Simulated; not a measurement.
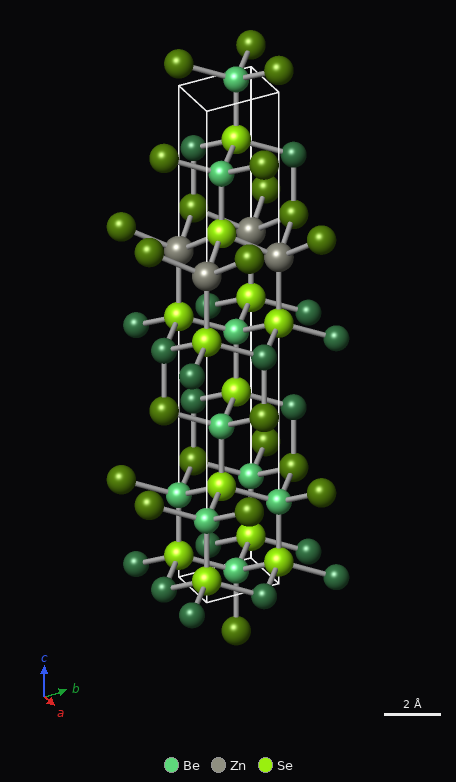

Fig. 1: The structure as given in the input (ball-and-stick view of the cell of the calculation, seen slightly off an axis; neighbours outside the cell are drawn fainter). An atom can appear more than once, as a periodic image. Near neighbours in the periodic cell (some may lie outside the picture): Be has 4 Se at 2.23 to 2.27 Å; Zn has 4 Se at 2.39 to 2.45 Å; Se has 4 Be at 2.24 to 2.27 Å; Se has 1 Be at 2.23 Å and 3 Zn at 2.39 Å; Se has 3 Be at 2.27 Å and 1 Zn at 2.45 Å.

# Be$_{5}$ZnSe$_{6}$: band-structure calculation

- system: Be$_{5}$ZnSe$_{6}$ (P3m1, 12 atoms in the cell)
- method: DFT PBE, scalar-relativistic, plane waves, PAW, no spin polarisation

The structure was made by a generator, so it may or may not be a known phase.

## The input
```yaml
crystal:
  lattice:
    - [3.723669137, 2.89e-08, 0.0]
    - [-1.8618345935, 3.2247920535, 0.0]
    - [0.0, 0.0, 18.3308759]
  atoms:
    - { symbol: Be, position: [0.3333333333, 0.6666666667, 0.004461] }
    - { symbol: Be, position: [0.6666666667, 0.3333333333, 0.842615] }
    - { symbol: Be, position: [0.3333333333, 0.6666666667, 0.490793] }
    - { symbol: Be, position: [0.6666666667, 0.3333333333, 0.328597] }
    - { symbol: Be, position: [0.0, 0.0, 0.166535] }
    - { symbol: Zn, position: [0.0, 0.0, 0.664204] }
    - { symbol: Se, position: [0.3333333333, 0.6666666667, 0.882218] }
    - { symbol: Se, position: [0.6666666667, 0.3333333333, 0.721032] }
    - { symbol: Se, position: [0.0, 0.0, 0.530294] }
    - { symbol: Se, position: [0.3333333333, 0.6666666667, 0.368496] }
    - { symbol: Se, position: [0.6666666667, 0.3333333333, 0.206411] }
    - { symbol: Se, position: [0.0, 0.0, 0.044344] }
basis:
  ecutwfc: 420
kpoints:
  mp_grid: { grid: [12, 12, 2] }
  band_path:
    path:
      - [[0.0, 0.0, 0.0], [0.5, 0.0, 0.0], [0.33333333, 0.33333333, 0.0], [0.0, 0.0, 0.0], [0.0, 0.0, 0.5], [0.5, 0.0, 0.5], [0.33333333, 0.33333333, 0.5], [0.0, 0.0, 0.5]]
      - [[0.5, 0.0, 0.5], [0.5, 0.0, 0.0]]
      - [[0.33333333, 0.33333333, 0.5], [0.33333333, 0.33333333, 0.0]]
    npoints: 10
hamiltonian:
  xc: pbe
scf:
  occupations: { method: gaussian, width: 0.02 }
  n_extra_bands: 30
output:
  forces: true
  stress: true
  eigenvalues: true
  populations: true
  dos: { projected: true, de: 0.02, nscf_kmesh: { grid: [18, 18, 3] } }
  bader: false
  write_density: true
  write_potential: true
  elf: true
  volumetric_format: npy
```

Hardware: 4 threads of Intel Xeon @ 2.50GHz (Skylake/Cascade Lake), 96 GiB of memory available, shared host.

Run as:
```bash
dft run input.yaml --threads 4 --pin off --max-ram 8192MiB --backend cpu --events-out ev --progress --plain --runs-dir out
```

## What the program printed
```
scf.n_extra_bands = 30 over 59 filled bands (N_el = 118.0): the run solves 89 bands
Engine: dft, x86_64-unknown-linux-gnu
Pseudopotentials: kind: paw
Pseudopotential: Be, paw, valence charge 2, recommended cutoff 420 eV (normal), Be.paw
Pseudopotential: Zn, paw, valence charge 12, recommended cutoff 420 eV (normal), Zn.paw
Pseudopotential: Se, paw, valence charge 16, recommended cutoff 420 eV (normal), Se.paw
Functional definition: PBE
  parameter kappa = 0.804
  parameter beta = 0.06672455060314922
  exchange = pbe_x(kappa = kappa, mu = beta*pi^2/3)
  correlation = pbe_c(beta = beta)
Crystal: 12 atoms, lattice volume = 220.118 Å³
Basis set: ecut = 420 eV, 4345 PW (Γ), exchange–correlation on 50×50×250 points (8 copies of the dense FFT grid, shifted against one another)
Bands: 89, of which v1, the nominal top of the filled ones, is band 59 counted from 1 (58 counted from 0)
Symmetry: 6 space group operations
Space group: P3m1 (ITA 156), of the structure as read, at distance tolerance 6.0e-5 Å
k-points: 38 of 288 (time reversal used)
Non-local potential: Be, projectors of the file, l = 0: 2, l = 1: 2, l = 2: 1
Non-local potential: Zn, projectors of the file, l = 0: 2, l = 1: 2, l = 2: 3, l = 3: 1
Non-local potential: Se, projectors of the file, l = 0: 2, l = 1: 2, l = 2: 3, l = 3: 1
PAW form: soft (Blöchl's): semilocal exchange-correlation on the pseudo side does not see the compensation charge
PAW one-centre angular grid: Be, 110 points (default); XC on 64 Gauss nodes
PAW one-centre angular grid: Zn, 590 points (default); XC on 64 Gauss nodes
PAW one-centre angular grid: Se, 590 points (default); XC on 64 Gauss nodes
Initial density: superposition of atomic densities (neutral atoms: chi_scale 0, normalization atom), corrected by the library's trained network
Initial wavefunctions: pseudopotential atomic-orbital guess
Functional: x = pbe(κ = 0.804, μ = 0.2195149727645171), c = pbe(β = 0.06672455060314922)
SCF iter   1: F=—  HF=-36606.402395 eV  |F-HF|=—  |Δ(HF+E_count)|=         —  Δρ=6.11e-4  dr2=1.59e-3  ethr=1.77e-3  ⟨swp⟩=7.1  Hψ=15038  notcnv=0  defer=289
preconditioner: auto → Resta (q_TF=auto, 2.459 Å⁻¹)  ε∞=3.2  [insulator: Δε(μ)=2.101 eV  Ē_g=12.856 eV  σ=0.020 eV  W_gap=1.00  n_scr=68 (ndim 8)  ℏωp=19.1 eV  f_vac=0.022  D(μ)=0.00/eV (n_scr^D=0)  ε∞_Penn≈3.2]
SCF iter   2: F=—  HF=-36606.400773 eV  |F-HF|=—  |Δ(HF+E_count)|=   1.62e-3  Δρ=4.19e-4  dr2=5.82e-4  ethr=1.35e-6  ⟨swp⟩=2.0  Hψ=5700  notcnv=0  defer=735
SCF iter   3: F=—  HF=-36606.400832 eV  |F-HF|=—  |Δ(HF+E_count)|=   5.91e-5  Δρ=1.81e-4  dr2=8.70e-5  ethr=4.94e-7  ⟨swp⟩=2.3  Hψ=3944  notcnv=0  defer=735
SCF iter   4: F=—  HF=-36606.400859 eV  |F-HF|=—  |Δ(HF+E_count)|=   2.70e-5  Δρ=8.24e-5  dr2=1.42e-5  ethr=7.37e-8  ⟨swp⟩=2.1  Hψ=3908  notcnv=0  defer=735
SCF iter   5: F=—  HF=-36606.400862 eV  |F-HF|=—  |Δ(HF+E_count)|=   2.56e-6  Δρ=5.22e-5  dr2=5.14e-6  ethr=1.21e-8  ⟨swp⟩=2.0  Hψ=3361  notcnv=0  defer=735
SCF iter   6: F=—  HF=-36606.400861 eV  |F-HF|=—  |Δ(HF+E_count)|=   5.07e-7  Δρ=1.58e-5  dr2=8.20e-7  ethr=4.36e-9  ⟨swp⟩=2.0  Hψ=3358  notcnv=0  defer=735
SCF iter   7: F=-36606.400862 eV  HF=-36606.400862 eV  |F-HF|=6.36e-8  |Δ(HF+E_count)|=   4.12e-7  Δρ=5.22e-6  dr2=9.92e-8  ethr=8.47e-11  ⟨swp⟩=13.8  Hψ=27562  notcnv=0
SCF 1 converged in 7 iterations: F = -36606.400862 eV  dr2 = 9.92e-8
  greatest PAW one-centre occupation: 1.000 electrons in one spin orbital (limit 2), on the Se atom at site 7 (counted from 0), in its partial waves of l = 2
```

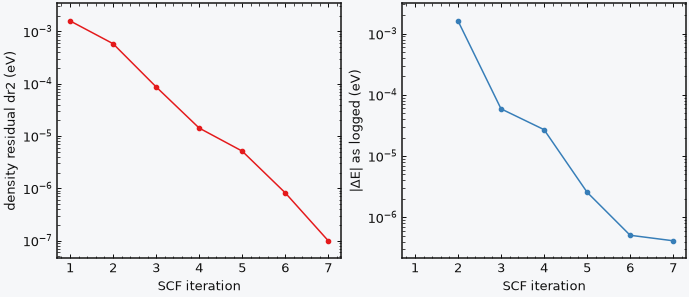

Fig. 2: Convergence of the self-consistent field: density residual dr2 and size of the energy change against the SCF iteration. The residual falls at every step.

```
NSCF: frozen V_eff on 93 k-points
NSCF: frozen V_eff on 101 k-points
SCF converged after 7 iterations
Free energy (F): -36606.400862 eV
Harris-Foulkes:  -36606.400862 eV  (|F-HF|=6.36e-8)
Internal energy: -36606.400862 eV  (E = F + TS)
E sigma→0 (E₀):  -36606.400862 eV
Fermi energy:    8.268787 eV
--- Per-component energies (eV) ---
  E_band       = -2319.871887
  E_kinetic    = 942.029775
  E_local      = -17968.920057  (includes V_loc(G=0)·N_el)
  E_nonlocal   = -2941.645771
  E_hartree    = 8739.193118
  E_xc         = -860.684469
  E_vxc        = -744.638123  (∫ρ·V_xc dr)
  E_paw        = -13590.799796  (= ΣΔE_a)
  E_vpaw       = 914.928510  (= ΣTr[D̂ρ^β])
  E_aug_tail   = -0.003802  (compensation charges beyond the density's cutoff)
  E_ewald      = -10925.569859
  E_smearing   = -0.000000  (= −TS)
  E_closure    = 0.000000  (closes the sum)
  Σ components = -36606.400862   (vs F -36606.400862, Δ=0.00e0)
--- Forces (eV/Å), atoms counted from 1 ---
  atom   1  Be     0.00000000    -0.00000000    -0.00185700
  atom   2  Be    -0.00000000    -0.00000000    -0.00150268
  atom   3  Be     0.00000000    -0.00000000     0.00170430
  atom   4  Be    -0.00000000    -0.00000000    -0.00183996
  atom   5  Be     0.00000000    -0.00000000    -0.00177396
  atom   6  Zn    -0.00000000    -0.00000000     0.00309967
  atom   7  Se     0.00000000     0.00000000     0.00097510
  atom   8  Se     0.00000000     0.00000000     0.00478313
  atom   9  Se     0.00000000     0.00000000    -0.00596125
  atom  10  Se     0.00000000     0.00000000    -0.00161238
  atom  11  Se     0.00000000     0.00000000     0.00175474
  atom  12  Se     0.00000000     0.00000000     0.00221389
  max |Σ_I F_I| component: 1.64e-5 eV/Å
--- Stress (GPa, compression-positive) ---
        0.019973       0.000000      -0.000000
        0.000000       0.019973      -0.000000
       -0.000000      -0.000000      -0.036111
  P = ⅓ Tr σ = 0.0013 GPa (0.013 kbar)
--- Band table (eV; the first three rows and the last of 38) ---
  k-point 0: bands = ["-40.1588", "-40.1513", "-40.1513", "-40.1390", "-40.1390", "-40.0632", "-40.0632", "-40.0605", "-40.0567", "-40.0567", "-40.0374", "-40.0374", "-40.0344", "-40.0307", "-40.0307", "-40.0113", "-40.0113", "-40.0082", "-40.0045", "-40.0045", "-39.9869", "-39.9869", "-39.9842", "-39.9803", "-39.9803", "-39.7638", "-39.7557", "-39.7557", "-39.7371", "-39.7371", "-6.8964", "-6.6795", "-6.5888", "-6.1056", "-5.9959", "-5.6662", "0.3849", "0.3984", "0.3984", "0.7238", "0.7238", "1.1635", "2.1715", "2.3461", "4.6132", "4.7490", "5.5052", "5.5052", "5.6760", "5.6760", "5.8757", "5.8757", "6.1964", "6.1964", "6.4085", "6.4085", "6.6118", "7.2053", "7.2053", "10.0131", "10.6012", "10.6896", "10.7544", "10.8275", "10.9087", "11.6305", "11.6305", "12.0015", "12.0516", "12.0516", "12.2780", "12.2780", "12.4637", "12.4637", "12.5214", "12.5214", "12.7755", "13.4506", "14.1116", "14.1116", "15.4438", "15.8998", "16.4009", "17.7799", "17.7799", "17.8853", "17.8853", "18.0475", "18.2846"]
  k-point 1: bands = ["-40.1588", "-40.1513", "-40.1513", "-40.1390", "-40.1390", "-40.0632", "-40.0632", "-40.0605", "-40.0567", "-40.0567", "-40.0374", "-40.0374", "-40.0344", "-40.0307", "-40.0307", "-40.0113", "-40.0113", "-40.0082", "-40.0045", "-40.0045", "-39.9869", "-39.9869", "-39.9842", "-39.9803", "-39.9803", "-39.7638", "-39.7557", "-39.7557", "-39.7371", "-39.7371", "-6.8686", "-6.7807", "-6.4110", "-6.3121", "-5.8380", "-5.7222", "0.3776", "0.3984", "0.3984", "0.7238", "0.7238", "1.4035", "1.5321", "3.2882", "3.4656", "5.5110", "5.5110", "5.6537", "5.6537", "5.9172", "5.9172", "5.9307", "5.9808", "6.1488", "6.1488", "6.4333", "6.4333", "7.2027", "7.2027", "10.2357", "10.6034", "10.6718", "10.7602", "10.8008", "10.8553", "11.6746", "11.6746", "11.9415", "11.9415", "12.0400", "12.3278", "12.3711", "12.3711", "12.4537", "12.4537", "12.5049", "12.5049", "14.1150", "14.1150", "14.1555", "14.8095", "16.1763", "16.3773", "17.7309", "17.7309", "17.8239", "17.8239", "18.1055", "18.3132"]
  k-point 2: bands = ["-40.1588", "-40.1513", "-40.1513", "-40.1390", "-40.1389", "-40.0632", "-40.0632", "-40.0605", "-40.0567", "-40.0567", "-40.0374", "-40.0374", "-40.0344", "-40.0307", "-40.0307", "-40.0113", "-40.0112", "-40.0082", "-40.0045", "-40.0045", "-39.9869", "-39.9868", "-39.9842", "-39.9803", "-39.9803", "-39.7637", "-39.7557", "-39.7557", "-39.7371", "-39.7370", "-6.8411", "-6.6273", "-6.5369", "-6.0628", "-5.9547", "-5.6327", "0.3868", "0.4073", "0.4091", "0.7161", "0.7243", "1.2338", "2.2081", "2.3867", "4.5199", "4.6633", "5.1069", "5.2771", "5.3635", "5.5182", "5.5827", "5.7967", "5.8056", "6.0382", "6.0582", "6.3639", "6.5021", "6.7865", "7.1146", "10.2881", "10.9380", "11.0182", "11.0604", "11.1129", "11.1926", "11.7716", "11.8024", "11.9574", "12.1167", "12.2158", "12.2868", "12.3568", "12.5397", "12.5549", "12.6926", "12.9034", "12.9852", "13.3332", "14.0099", "14.3261", "15.0427", "15.5171", "16.4997", "16.7667", "17.1594", "17.6284", "17.8141", "17.9254", "18.1617"]
  k-point 37: bands = ["-40.1583", "-40.1515", "-40.1514", "-40.1384", "-40.1384", "-40.0627", "-40.0627", "-40.0600", "-40.0568", "-40.0568", "-40.0369", "-40.0368", "-40.0339", "-40.0308", "-40.0308", "-40.0108", "-40.0107", "-40.0077", "-40.0046", "-40.0046", "-39.9864", "-39.9863", "-39.9837", "-39.9804", "-39.9804", "-39.7633", "-39.7559", "-39.7558", "-39.7366", "-39.7366", "-5.4675", "-5.4255", "-5.4011", "-5.3748", "-5.3487", "-5.3188", "0.3925", "0.6304", "0.6383", "0.7031", "0.8821", "1.9943", "2.0232", "2.0372", "2.0526", "2.1605", "2.1664", "2.9758", "3.0213", "3.0411", "3.0632", "3.1558", "3.6382", "4.5987", "4.6372", "4.6497", "4.7106", "4.8245", "4.8493", "10.7549", "11.1954", "11.2166", "11.3244", "11.3380", "11.3511", "13.5439", "13.7883", "13.8477", "13.9060", "14.0472", "14.0724", "14.7937", "14.7981", "14.8440", "14.9346", "14.9702", "15.2039", "15.3483", "15.3592", "15.3885", "15.3901", "15.5842", "16.3434", "16.6198", "16.6328", "16.7101", "17.0892", "17.3202", "17.7436"]
--- Löwdin populations: 12 sites ---
  site symbol       q [e]
     0     Be      0.6195
     1     Be      0.6152
     2     Be      0.6185
     3     Be      0.6191
     4     Be      0.6189
     5     Zn     10.7479
     6     Se     17.0468
     7     Se     17.0762
     8     Se     17.0397
     9     Se     17.0526
    10     Se     17.0549
    11     Se     17.0550
  spilling = 0.015557 (of n_electrons = 118.000000)
```

## File populations.tsv
```
# site	symbol	l	j	q
# orbitals = lowdin
# n_electrons = 118.000000
# spilling = 0.015557
0	Be	0_2S	-	0.619493
1	Be	0_2S	-	0.615182
2	Be	0_2S	-	0.618519
3	Be	0_2S	-	0.619140
4	Be	0_2S	-	0.618883
5	Zn	0_4S	-	0.769812
5	Zn	2_3D	-	9.978102
6	Se	0_4S	-	1.842924
6	Se	1_4P	-	5.203998
6	Se	2_3D	-	9.999904
7	Se	0_4S	-	1.867216
7	Se	1_4P	-	5.209060
7	Se	2_3D	-	9.999883
8	Se	0_4S	-	1.851648
8	Se	1_4P	-	5.188174
8	Se	2_3D	-	9.999905
9	Se	0_4S	-	1.843570
9	Se	1_4P	-	5.209106
9	Se	2_3D	-	9.999905
10	Se	0_4S	-	1.843286
10	Se	1_4P	-	5.211660
10	Se	2_3D	-	9.999906
11	Se	0_4S	-	1.843346
11	Se	1_4P	-	5.211764
11	Se	2_3D	-	9.999906
```

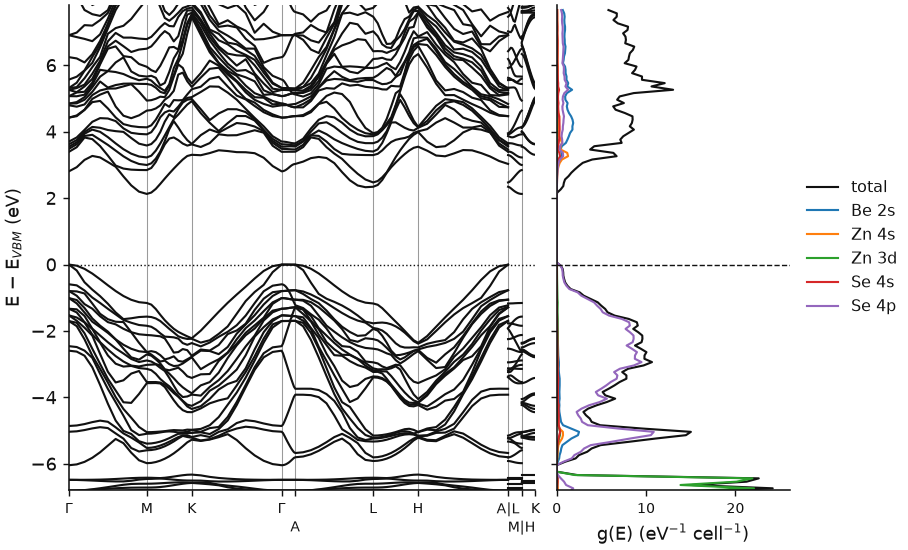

Fig. 3: Band structure along Γ–M–K–Γ–A–L–H–A|L–M|H–K and density of states (projected on Löwdin-orthogonalised atomic shells), with energies from the valence-band top. There is a gap of 2.13 eV on this path, indirect, from Γ to M.

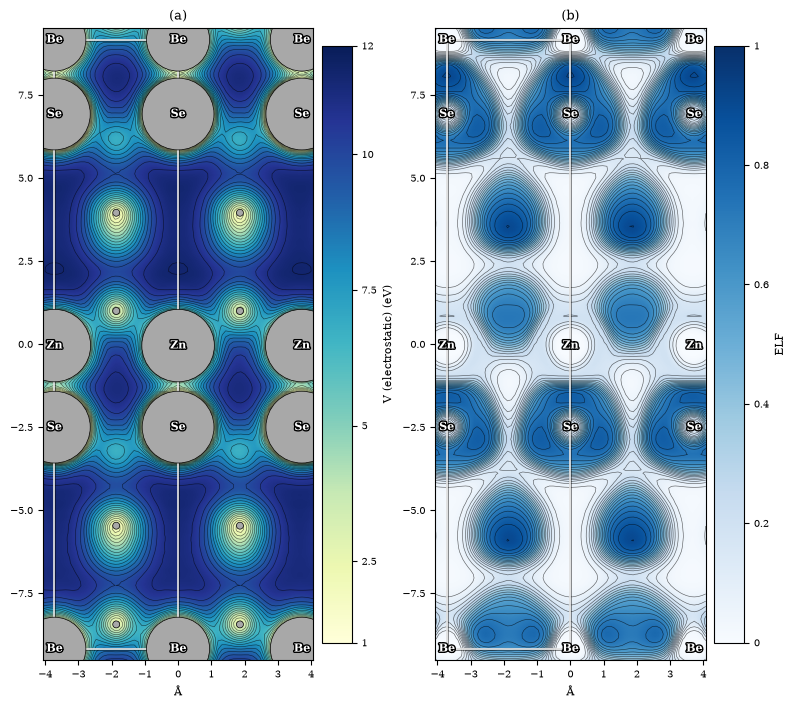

Fig. 4: (a) electrostatic potential (local pseudopotential plus Hartree) felt by an electron; (b) ELF on the (010) plane of the conventional cell. Grey discs, where drawn, cover atomic cores. Atoms in the plane: Be, Zn and Se. Be–Se (2.24 Å): the ELF peaks at about 0.90 between the atoms, which marks a polar covalent bond. Be–Se (2.24 Å): the ELF peaks at about 0.90 between the atoms (a shared but strongly polarised pair). Zn–Se (2.45 Å): the ELF is about 0.60 at the midpoint. Outside the cores the potential energy rises away from the atoms and is highest about 2.3 Å from the nearest atoms; outside the discs it spans about 10 eV, and its zero is arbitrary. In a PAW calculation such maps are meaningful between the atoms, not at the nuclei.

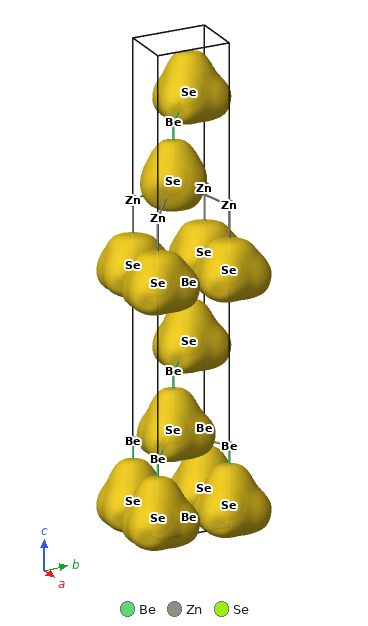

Fig. 5: Isosurface of the ELF at 0.65 (yellow), seen slightly off an axis. Core shells and regions of very low density are left out. Sticks mark near contacts. The outline is the cell set on symmetry axes. Values along the shortest contacts: Be–Se (2.23 Å): the ELF peaks at about 0.90 between the atoms, which marks a shared but strongly polarised pair. Zn–Se (2.39 Å): the ELF is about 0.60 at the midpoint.

## Summary

| quantity | value |
| --- | --- |
| outcome | converged |
| space group (tolerance 0.01 Å) | P3m1 (156) |
| electrons treated | 118 |
| free energy | −36606.4009 eV |
| Fermi energy | 8.269 eV |
| gap on the k-point mesh | 2.13 eV |
| gap on the band path | 2.13 eV |
| pressure | 0.00 GPa |
| largest force (length of the vector) | 0.006 eV/Å |
| wall time | 81 s (CPU time 5.3 min) |
| peak memory | 1.7 GiB |
